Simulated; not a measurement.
# C: one candidate of a structure search, part 4 of 4

Aim: relax a trial structure of C and see where it ends, then test the end with a random kick.

DFT PBE, scalar-relativistic, plane waves, PAW. Earlier steps stand in the parts before.

## Step 8: Kicked and relaxed without symmetry

Atoms are moved at random (σ = 0.1 Å a coordinate) and the cell is strained at random (σ = 1.5 % a component).

input.yaml reads:

```yaml
crystal:
  lattice:
    - [3.0927296084, 0.0470963864, 0.0189986571]
    - [0.0470963864, 3.082236078, -0.0218485984]
    - [0.0299907424, -0.0344895791, 4.816638352]
  atoms:
    - { symbol: C, position: [0.3532817851, 0.993873687, 0.1199599173] }
    - { symbol: C, position: [0.3874936864, -0.0030882272, 0.6168359582] }
    - { symbol: C, position: [-0.0106761432, 0.641321612, 0.239052867] }
    - { symbol: C, position: [-0.0218801113, 0.6479833973, 0.782673349] }
    - { symbol: C, position: [0.645026724, 0.0214402968, 0.392348297] }
    - { symbol: C, position: [0.6550049702, -0.0316781899, 0.8640337944] }
    - { symbol: C, position: [-0.0106008695, 0.3980926271, 0.4656064635] }
    - { symbol: C, position: [0.0023499582, 0.3320547969, 0.0194893537] }
basis:
  ecutwfc: 420
kpoints:
  mp_grid: { grid: [4, 4, 4] }
hamiltonian:
  xc: pbe
scf:
  occupations: { method: gaussian, width: 0.1 }
  lower_state_search: "off"
output:
  forces: true
  stress: true
  eigenvalues: true
relax:
  adjacent_minimum: "off"
  f_tol: 0.025
  max_steps: 60
  cell: { stress_tol: 0.25 }
```

Run with:

```console
> dft run input.yaml --threads 1 --pin off --max-ram 2560MiB --backend cpu --events-out ev --progress --plain --runs-dir out
```

What it wrote:

```text
Warning: RAYON_NUM_THREADS=1 ignored (pool sized by the plan → 1); use --threads N
Engine: dft, aarch64-unknown-linux-gnu
Pseudopotentials: kind: paw
Pseudopotential: C, paw, valence charge 4, recommended cutoff 420 eV (normal), C.paw
Functional definition: PBE
  parameter kappa = 0.804
  parameter beta = 0.06672455060314922
  exchange = pbe_x(kappa = kappa, mu = beta*pi^2/3)
  correlation = pbe_c(beta = beta)
Crystal: 8 atoms, lattice volume = 45.900 Å³
Basis set: ecut = 420 eV, 893 PW (Γ), exchange–correlation on 48×48×72 points (8 copies of the dense FFT grid, shifted against one another)
Bands: 24, of which v1, the nominal top of the filled ones, is band 16 counted from 1 (15 counted from 0)
Symmetry: 1 space group operations
Space group: P1 (ITA 1), of the structure as read, at distance tolerance 3.6e-5 Å
k-points: 36 of 64 (time reversal used)
Non-local potential: C, projectors of the file, l = 0: 2, l = 1: 2, l = 2: 1
PAW form: soft (Blöchl's): semilocal exchange-correlation on the pseudo side does not see the compensation charge
PAW one-centre angular grid: C, 110 points (default); XC on 64 Gauss nodes
Initial density: superposition of atomic densities (neutral atoms: chi_scale 0, normalization atom), corrected by the library's trained network
Initial wavefunctions: pseudopotential atomic-orbital guess
Functional: x = pbe(κ = 0.804, μ = 0.2195149727645171), c = pbe(β = 0.06672455060314922)
SCF iter   1: F=—  HF=-1994.798481 eV  |F-HF|=—  |Δ(HF+E_count)|=         —  Δρ=1.37e-2  dr2=4.81e-2  ethr=1.77e-3  ⟨swp⟩=5.6  Hψ=4153  notcnv=0  defer=1
preconditioner: auto → Kerker (q_TF=auto, 2.569 Å⁻¹)  [metal: Δε(μ)=0.054 eV  Ē_g=14.944 eV  σ=0.100 eV  W_gap=0.30  n_scr=14 (ndim 8)  ℏωp=31.0 eV  f_vac=0.000  D(μ)=0.91/eV (n_scr^D=2)]
SCF iter   2: F=—  HF=-1994.792808 eV  |F-HF|=—  |Δ(HF+E_count)|=   5.67e-3  Δρ=7.29e-3  dr2=1.27e-2  ethr=1.50e-4  ⟨swp⟩=1.0  Hψ=1152  notcnv=0  defer=4
SCF iter   3: F=—  HF=-1994.791330 eV  |F-HF|=—  |Δ(HF+E_count)|=   1.48e-3  Δρ=1.22e-3  dr2=5.40e-4  ethr=3.98e-5  ⟨swp⟩=2.3  Hψ=1369  notcnv=0  defer=4
SCF iter   4: F=—  HF=-1994.791264 eV  |F-HF|=—  |Δ(HF+E_count)|=   6.58e-5  Δρ=2.81e-4  dr2=3.42e-5  ethr=1.69e-6  ⟨swp⟩=2.8  Hψ=1360  notcnv=0  defer=4
SCF iter   5: F=—  HF=-1994.791270 eV  |F-HF|=—  |Δ(HF+E_count)|=   5.59e-6  Δρ=7.59e-5  dr2=3.57e-6  ethr=1.07e-7  ⟨swp⟩=2.4  Hψ=1353  notcnv=0  defer=4
SCF iter   6: F=—  HF=-1994.791270 eV  |F-HF|=—  |Δ(HF+E_count)|=   1.80e-7  Δρ=2.17e-5  dr2=2.58e-7  ethr=1.12e-8  ⟨swp⟩=3.0  Hψ=1388  notcnv=0  defer=4
SCF iter   7: F=-1994.791270 eV  HF=-1994.791270 eV  |F-HF|=4.42e-10  |Δ(HF+E_count)|=   7.90e-8  Δρ=6.30e-6  dr2=1.62e-8  ethr=3.13e-10  ⟨swp⟩=9.1  Hψ=3591  notcnv=0
SCF 1 converged in 7 iterations: F = -1994.791270 eV  dr2 = 1.62e-8
relax step   1: F+E_penalty+E_count = -1994.79127025 eV  Δ(F+E_penalty+E_count) = +0.000e0 eV  max|allowed force component| = 9.872e0 eV/Å  Δτ_max = 0.0000 Å  P = +35.476 GPa  Ω = 45.900 Å³  (7 SCF iters, dr2 threshold 1.00e-7 eV, accepted)
Crystal: 8 atoms, lattice volume = 47.451 Å³
Basis set: ecut = 420 eV, 929 PW (Γ), exchange–correlation on 48×48×72 points (8 copies of the dense FFT grid, shifted against one another)
Initial density: handed on by an earlier stage of this run
Initial wavefunctions: those handed on with the density
iter 1 solved again at ethr=9.59e-4 eV; its pass at ethr=3.10e-3 eV (dr2=3.07e-1 eV) is discarded
SCF iter   1: F=—  HF=-1996.882279 eV  |F-HF|=—  |Δ(HF+E_count)|=         —  Δρ=2.88e-2  dr2=3.06e-1  ethr=9.59e-4  ⟨swp⟩=1.1  Hψ=5788  notcnv=0
preconditioner: auto → none  [insulator: Δε(μ)=0.216 eV  Ē_g=14.736 eV  σ=0.100 eV  W_gap=0.87  n_scr=14 (ndim 8)  ℏωp=30.5 eV  f_vac=0.000  D(μ)=0.15/eV (n_scr^D=0)  ε∞_Penn≈5.3]
SCF iter   2: F=—  HF=-1996.794089 eV  |F-HF|=—  |Δ(HF+E_count)|=   8.82e-2  Δρ=1.02e-2  dr2=2.77e-2  ethr=9.55e-4  ⟨swp⟩=2.7  Hψ=1611  notcnv=0
SCF iter   3: F=—  HF=-1996.789214 eV  |F-HF|=—  |Δ(HF+E_count)|=   4.87e-3  Δρ=2.07e-3  dr2=7.15e-4  ethr=8.67e-5  ⟨swp⟩=2.5  Hψ=1440  notcnv=0
SCF iter   4: F=—  HF=-1996.789419 eV  |F-HF|=—  |Δ(HF+E_count)|=   2.05e-4  Δρ=4.45e-4  dr2=3.75e-5  ethr=2.23e-6  ⟨swp⟩=2.4  Hψ=1361  notcnv=0
SCF iter   5: F=—  HF=-1996.789436 eV  |F-HF|=—  |Δ(HF+E_count)|=   1.70e-5  Δρ=6.98e-5  dr2=1.02e-6  ethr=1.17e-7  ⟨swp⟩=2.8  Hψ=1435  notcnv=0
SCF iter   6: F=-1996.789436 eV  HF=-1996.789436 eV  |F-HF|=1.13e-8  |Δ(HF+E_count)|=   5.11e-7  Δρ=1.24e-5  dr2=2.99e-8  ethr=2.50e-9  ⟨swp⟩=6.0  Hψ=3895  notcnv=0
SCF 2 converged in 6 iterations: F = -1996.789436 eV  dr2 = 2.99e-8
relax step   2: F+E_penalty+E_count = -1996.78943637 eV  Δ(F+E_penalty+E_count) = -1.998e0 eV  max|allowed force component| = 4.270e0 eV/Å  Δτ_max = 0.1205 Å  P = +9.214 GPa  Ω = 47.451 Å³  energy of the carried Pulay correction = -8.659e-3 eV  (6 SCF iters, dr2 threshold 8.00e-7 eV, accepted)
Crystal: 8 atoms, lattice volume = 47.946 Å³
Basis set: ecut = 420 eV, 945 PW (Γ), exchange–correlation on 48×48×72 points (8 copies of the dense FFT grid, shifted against one another)
iter 1 solved again at ethr=2.93e-3 eV; its pass at ethr=3.10e-3 eV (dr2=9.37e-1 eV) is discarded
SCF iter   1: F=—  HF=-1997.394540 eV  |F-HF|=—  |Δ(HF+E_count)|=         —  Δρ=4.95e-2  dr2=9.37e-1  ethr=2.93e-3  ⟨swp⟩=1.1  Hψ=6338  notcnv=0
preconditioner: auto → none  [insulator: Δε(μ)=0.534 eV  Ē_g=14.707 eV  σ=0.100 eV  W_gap=1.00  n_scr=14 (ndim 8)  ℏωp=30.3 eV  f_vac=0.000  D(μ)=0.00/eV (n_scr^D=0)  ε∞_Penn≈5.3]
SCF iter   2: F=—  HF=-1997.126492 eV  |F-HF|=—  |Δ(HF+E_count)|=   2.68e-1  Δρ=1.70e-2  dr2=6.67e-2  ethr=2.93e-3  ⟨swp⟩=2.9  Hψ=1620  notcnv=0
SCF iter   3: F=—  HF=-1997.120820 eV  |F-HF|=—  |Δ(HF+E_count)|=   5.67e-3  Δρ=4.23e-3  dr2=2.61e-3  ethr=2.08e-4  ⟨swp⟩=2.8  Hψ=1554  notcnv=0  defer=2
SCF iter   4: F=—  HF=-1997.121766 eV  |F-HF|=—  |Δ(HF+E_count)|=   9.46e-4  Δρ=3.81e-4  dr2=2.90e-5  ethr=8.15e-6  ⟨swp⟩=2.0  Hψ=1360  notcnv=0  defer=2
SCF iter   5: F=—  HF=-1997.121773 eV  |F-HF|=—  |Δ(HF+E_count)|=   7.31e-6  Δρ=6.75e-5  dr2=1.10e-6  ethr=9.05e-8  ⟨swp⟩=2.6  Hψ=1344  notcnv=0  defer=2
SCF iter   6: F=-1997.121773 eV  HF=-1997.121773 eV  |F-HF|=2.71e-8  |Δ(HF+E_count)|=   2.24e-7  Δρ=1.28e-5  dr2=6.23e-8  ethr=2.50e-9  ⟨swp⟩=6.8  Hψ=4203  notcnv=0
SCF 3 converged in 6 iterations: F = -1997.121773 eV  dr2 = 6.23e-8
relax step   3: F+E_penalty+E_count = -1997.12177309 eV  Δ(F+E_penalty+E_count) = -3.323e-1 eV  max|allowed force component| = 1.331e0 eV/Å  Δτ_max = 0.1868 Å  P = -1.205 GPa  Ω = 47.946 Å³  energy of the carried Pulay correction = -1.136e-2 eV  (6 SCF iters, dr2 threshold 8.00e-7 eV, accepted)
[... 12 lines left out ...]
relax step   4: F+E_penalty+E_count = -1997.63027025 eV  Δ(F+E_penalty+E_count) = -5.085e-1 eV  max|allowed force component| = 1.543e-1 eV/Å  Δτ_max = 0.0734 Å  P = -4.734 GPa  Ω = 47.861 Å³  energy of the carried Pulay correction = -1.090e-2 eV  (6 SCF iters, dr2 threshold 8.00e-7 eV, accepted)
[... 13 lines left out ...]
relax step   5: F+E_penalty+E_count = -1997.64435219 eV  Δ(F+E_penalty+E_count) = -1.408e-2 eV  max|allowed force component| = 6.928e-2 eV/Å  Δτ_max = 0.0106 Å  P = -2.209 GPa  Ω = 47.551 Å³  energy of the carried Pulay correction = -9.207e-3 eV  (6 SCF iters, dr2 threshold 8.00e-7 eV, accepted)
[... 13 lines left out ...]
relax step   6: F+E_penalty+E_count = -1997.64866512 eV  Δ(F+E_penalty+E_count) = -4.313e-3 eV  max|allowed force component| = 2.566e-2 eV/Å  Δτ_max = 0.0017 Å  P = -0.017 GPa  Ω = 47.263 Å³  energy of the carried Pulay correction = -7.623e-3 eV  (6 SCF iters, dr2 threshold 8.00e-7 eV, accepted)
[... 13 lines left out ...]
relax step   7: F+E_penalty+E_count = -1997.64881771 eV  Δ(F+E_penalty+E_count) = -1.526e-4 eV  max|allowed force component| = 4.087e-3 eV/Å  Δτ_max = 0.0006 Å  P = +0.019 GPa  Ω = 47.249 Å³  energy of the carried Pulay correction = -7.549e-3 eV  (6 SCF iters, dr2 threshold 2.16e-7 eV, accepted)
[... 12 lines left out ...]
relax step   8: F+E_penalty+E_count = -1997.65950778 eV  Δ(F+E_penalty+E_count) = -1.069e-2 eV  max|allowed force component| = 5.649e-3 eV/Å  Δτ_max = 0.0000 Å  P = +0.443 GPa  Ω = 47.249 Å³  stress off target by 7.19e-1 GPa  SCF on the basis re-selected at this cell (its energy is not comparable with the rows above)  (6 SCF iters)
[... 14 lines left out ...]
relax step   9: F+E_penalty+E_count = -1997.65928201 eV  Δ(F+E_penalty+E_count) = +2.258e-4 eV  max|allowed force component| = 5.721e-4 eV/Å  Δτ_max = 0.0005 Å  P = +0.004 GPa  Ω = 47.303 Å³  energy of the carried Pulay correction = -3.340e-4 eV  (6 SCF iters, dr2 threshold 8.00e-7 eV, accepted)
iter 1 solved again at ethr=3.36e-8 eV; its pass at ethr=3.10e-3 eV (dr2=1.07e-5 eV) is discarded
SCF iter   1: F=—  HF=-1997.659505 eV  |F-HF|=—  |Δ(HF+E_count)|=         —  Δρ=1.04e-5  dr2=5.11e-9  ethr=3.36e-8  ⟨swp⟩=3.1  Hψ=6503  notcnv=0
preconditioner: auto → none  [insulator: Δε(μ)=1.075 eV  Ē_g=14.886 eV  σ=0.100 eV  W_gap=1.00  n_scr=14 (ndim 8)  ℏωp=30.5 eV  f_vac=0.000  D(μ)=0.00/eV (n_scr^D=0)  ε∞_Penn≈5.2]
SCF iter   2: F=—  HF=-1997.659502 eV  |F-HF|=—  |Δ(HF+E_count)|=   3.23e-6  Δρ=5.23e-6  dr2=1.22e-9  ethr=1.60e-11  ⟨swp⟩=2.9  Hψ=1500  notcnv=0
iter 3 did not close the SCF: its close was put off for the readings that it lacked (scf_convergence_deferred on its scf_iter line)
SCF iter   3: F=-1997.659502 eV  HF=-1997.659502 eV  |F-HF|=1.64e-11  |Δ(HF+E_count)|=   1.74e-8  Δρ=2.71e-7  dr2=1.02e-11  ethr=3.82e-12  ⟨swp⟩=2.0  Hψ=1440  notcnv=0
iter 4 did not close the SCF: its close was put off for the readings that it lacked (scf_convergence_deferred on its scf_iter line)
SCF iter   4: F=-1997.659502 eV  HF=-1997.659502 eV  |F-HF|=4.55e-13  |Δ(HF+E_count)|=  1.75e-11  Δρ=6.97e-8  dr2=6.41e-13  ethr=1.00e-12  ⟨swp⟩=1.0  Hψ=864  notcnv=0
iter 5 did not close the SCF: its close was put off for the readings that it lacked (scf_convergence_deferred on its scf_iter line)
SCF iter   5: F=-1997.659502 eV  HF=-1997.659502 eV  |F-HF|=2.27e-13  |Δ(HF+E_count)|=  6.82e-13  Δρ=1.60e-8  dr2=9.45e-14  ethr=1.00e-12  ⟨swp⟩=1.0  Hψ=864  notcnv=0
iter 6 did not close the SCF: its close was put off for the readings that it lacked (scf_convergence_deferred on its scf_iter line)
SCF iter   6: F=-1997.659502 eV  HF=-1997.659502 eV  |F-HF|=0.00e0  |Δ(HF+E_count)|=  2.27e-13  Δρ=5.28e-9  dr2=7.14e-15  ethr=1.00e-12  ⟨swp⟩=1.0  Hψ=864  notcnv=0
SCF iter   7: F=-1997.659502 eV  HF=-1997.659502 eV  |F-HF|=0.00e0  |Δ(HF+E_count)|=    0.00e0  Δρ=2.16e-9  dr2=1.39e-15  ethr=1.00e-12  ⟨swp⟩=1.7  Hψ=1955  notcnv=0
SCF 10 converged in 7 iterations: F = -1997.659502 eV  dr2 = 1.39e-15
relax step  10: F+E_penalty+E_count = -1997.65950157 eV  Δ(F+E_penalty+E_count) = -2.196e-4 eV  max|allowed force component| = 6.320e-4 eV/Å  Δτ_max = 0.0000 Å  P = +0.005 GPa  Ω = 47.303 Å³  stress off target by 2.25e-2 GPa  SCF on the basis re-selected at this cell (its energy is not comparable with the rows above)  (7 SCF iters)
basis re-selected at this cell: Δ(F+E_penalty+E_count) = -2.196e-4 eV, ΔP = +0.001 GPa vs the last step (what re-selecting the basis moved, of the pressure what is left beyond the Pulay correction that the steps carried, after the strain that the cell walked since its last selection, with what the two solves' SCF thresholds leave and, on support functions, any second-order correction that the steps lacked; it is no measure of the basis error at this ecutwfc). This SCF's stress stands 2.25e-2 GPa from its target on what of the cell is left free (relax.cell.stress_tol is 2.50e-1 GPa) and its largest allowed force component is 6.32e-4 eV/Å (relax.f_tol is 2.50e-2 eV/Å): within both
SCF converged after 7 iterations
Free energy (F): -1997.659502 eV
Harris-Foulkes:  -1997.659502 eV  (|F-HF|=0.00e0)
Internal energy: -1997.659502 eV  (E = F + TS)
E sigma→0 (E₀):  -1997.659502 eV
Fermi energy:    14.212745 eV
--- Per-component energies (eV) ---
  E_band       = 131.153018
  E_kinetic    = 722.533513
  E_local      = -497.768498  (includes V_loc(G=0)·N_el)
  E_nonlocal   = 213.685331
  E_hartree    = 110.890811
  E_xc         = -385.809168
  E_vxc        = -478.756278  (∫ρ·V_xc dr)
  E_paw        = -791.431432  (= ΣΔE_a)
  E_vpaw       = -50.322721  (= ΣTr[D̂ρ^β])
  E_aug_tail   = 0.000049  (compensation charges beyond the density's cutoff)
  E_ewald      = -1369.760107
  E_smearing   = -0.000000  (= −TS)
  E_closure    = 0.000000  (closes the sum)
  Σ components = -1997.659502   (vs F -1997.659502, Δ=0.00e0)
--- Forces (eV/Å), atoms counted from 1 ---
  atom   1  C      0.00033706     0.00039596     0.00023281
  atom   2  C      0.00010259     0.00032302     0.00021772
  atom   3  C     -0.00001698    -0.00008385     0.00014056
  atom   4  C      0.00005028     0.00014952     0.00011105
  atom   5  C     -0.00049244     0.00024046    -0.00033138
  atom   6  C     -0.00034981     0.00016812    -0.00014166
  atom   7  C      0.00031777    -0.00063202    -0.00009873
  atom   8  C      0.00005153    -0.00056129    -0.00013037
  max |Σ_I F_I| component: 7.55e-8 eV/Å
--- Stress (GPa, compression-positive) ---
       -0.005876      -0.019837       0.000655
       -0.019837       0.002759       0.005138
        0.000655       0.005138       0.018827
  P = ⅓ Tr σ = 0.0052 GPa (0.052 kbar)
--- Band table (eV; the first three rows and the last of 36) ---
  k-point 0: bands = ["-8.5295", "-3.6883", "-3.6883", "0.7273", "3.4960", "3.4981", "4.2490", "4.2491", "6.7867", "7.6133", "7.6135", "8.6222", "8.6225", "9.1833", "9.1844", "13.1304", "14.7500", "14.7502", "17.1772", "17.1815", "19.9638", "19.9642", "20.8232", "22.2588"]
  k-point 1: bands = ["-8.2218", "-5.7815", "-1.0945", "0.9641", "2.8043", "3.3265", "3.8546", "5.2266", "6.4676", "6.6098", "7.0132", "7.8440", "8.0501", "10.2295", "10.3701", "12.8807", "14.9794", "15.6869", "16.8168", "17.8367", "19.2282", "19.3409", "20.3350", "22.4926"]
  k-point 2: bands = ["-7.3020", "-7.3020", "1.6669", "1.6669", "1.7240", "1.7240", "4.6003", "4.6004", "5.6010", "5.6010", "7.5849", "7.5850", "9.1285", "9.1286", "11.9669", "11.9670", "16.4694", "16.4695", "16.8045", "16.8045", "18.5646", "18.5646", "20.9918", "20.9918"]
  k-point 35: bands = ["-2.5270", "-2.5270", "-2.4220", "-2.4220", "-1.4504", "-1.4503", "2.9753", "2.9753", "6.0305", "6.0305", "6.6277", "6.6278", "7.5636", "7.5637", "12.8763", "12.8764", "19.1072", "19.1072", "19.5526", "19.5527", "19.8315", "19.8316", "22.2652", "22.2653"]
--- Relaxed structure (8 steps of the walk, 8 accepted, 2 SCFs on fresh bases) ---
  F+E_penalty+E_count = -1997.65950157 eV   max|allowed force component| = 6.320e-4 eV/Å   (the final SCF, on the basis selected at the relaxed cell)
  cell:  # Å, volume = 47.3026 Å³
    - [3.105427613383233, 0.0001300471324368502, 8.323162792263361e-6]
    - [0.0001304668570695931, 3.1053782418087694, -2.7337460072173608e-5]
    - [-6.486499227093684e-6, -1.968437727504352e-5, 4.9051189012896215]
  atoms:
    - { symbol: C, position: [0.3538787973508861, 0.9999997584229839, 0.12499133504455948] }
    - { symbol: C, position: [0.35388078633740466, -2.2438528492511277e-7, 0.6249911688550701] }
    - { symbol: C, position: [-3.862463595919507e-6, 0.6461239415261473, 0.2500083778924164] }
    - { symbol: C, position: [-4.85008585639433e-6, 0.6461206831473407, 0.7500086541598999] }
    - { symbol: C, position: [0.6461247424353017, -4.644649369546792e-6, 0.37499223368112283] }
    - { symbol: C, position: [0.646123317264524, -5.8136885256809015e-6, 0.8749917148754652] }
    - { symbol: C, position: [-8.710182237154694e-7, 0.3538836889346168, 0.5000078923982914] }
    - { symbol: C, position: [1.940079559553718e-6, 0.35388261069209115, 8.623193175488711e-6] }
```

Wall time 48 s (1 thread of Arm Neoverse V1, shared host); peak memory 0.32 GiB.

Step by step:

| step | E - E(step 1) (eV/cell) | largest force component (eV/Å) | pressure (GPa) | volume (Å³) |
| --- | --- | --- | --- | --- |
| 1 | 0.0000 | 9.8719 | 35.48 | 45.90 |
| 2 | -1.9982 | 4.2699 | 9.21 | 47.45 |
| 3 | -2.3305 | 1.3308 | -1.21 | 47.95 |
| 4 | -2.8390 | 0.1543 | -4.73 | 47.86 |
| 5 | -2.8531 | 0.0693 | -2.21 | 47.55 |
| 6 | -2.8574 | 0.0257 | -0.02 | 47.26 |
| 7 | -2.8575 | 0.0041 | 0.02 | 47.25 |
| 8 | -2.8682 | 0.0056 | 0.44 | 47.25 |
| 9 | -2.8680 | 0.0006 | 0.00 | 47.30 |
| 10 | -2.8682 | 0.0006 | 0.01 | 47.30 |

Step 1 is the start. Steps 8, 10 each repeat the geometry before them on a plane-wave basis chosen anew, so the energy can jump there without any move.

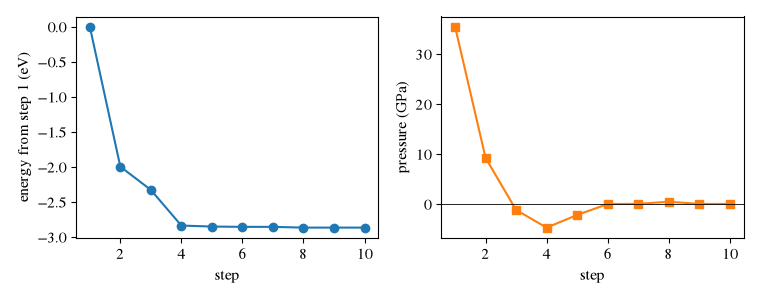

Energy and pressure along the relaxation.

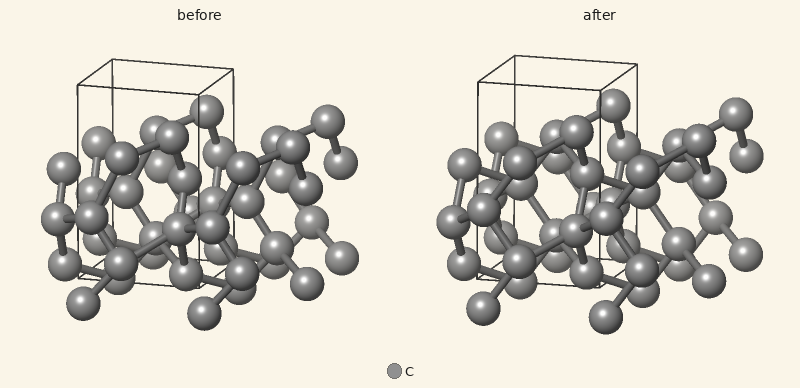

Before and after, at one scale.

|  | before | after | change |
| --- | --- | --- | --- |
| a (Å) | 3.093 | 3.105 | +0.4 % |
| b (Å) | 3.083 | 3.105 | +0.7 % |
| c (Å) | 4.817 | 4.905 | +1.8 % |
| α (°) | 90.81 | 90.00 | -0.9 % |
| β (°) | 89.30 | 90.00 | +0.8 % |
| γ (°) | 88.25 | 90.00 | +2.0 % |
| volume (Å³/atom) | 5.74 | 5.91 | +3.1 % |
| shortest distance (Å) | 1.333 | 1.526 | +14.5 % |
| space group (0.01 Å) | P1 | P4_322 | changed |

Change from the reference: 0.0 meV/atom, -0.0 % in volume. At a tolerance of 0.1 Å, which suits this loose relaxation, its space group is P4_322.

## Step 9: What came out

What follows sums up all 4 parts. Changes of volume or cell count from the first structure of part 1.

| quantity | value |
| --- | --- |
| symmetry at the end (tolerance 0.02 Å) | space group P4_322 (No. 95) |
| conventional cell | a = 3.106 Å, b = 3.106 Å, c = 2.452 Å, α = 90.00°, β = 90.00°, γ = 90.00° |
| volume | 5.91 Å³/atom |
| energy over the standard state | +1.23 eV/atom |
| gap on the mesh | 1.06 eV |

The symmetry goes from space group P2 (No. 3) to space group P4_322 (No. 95), and the volume per atom grows by 10.4 % from the first guess. It lies above the element's standard state, so it is metastable at best. The kicked cell came back to the same energy, so the end is stable against the distortions that fit this cell and this draw; modes that don't fit the cell aren't tested. Other magnetic orders were not searched.
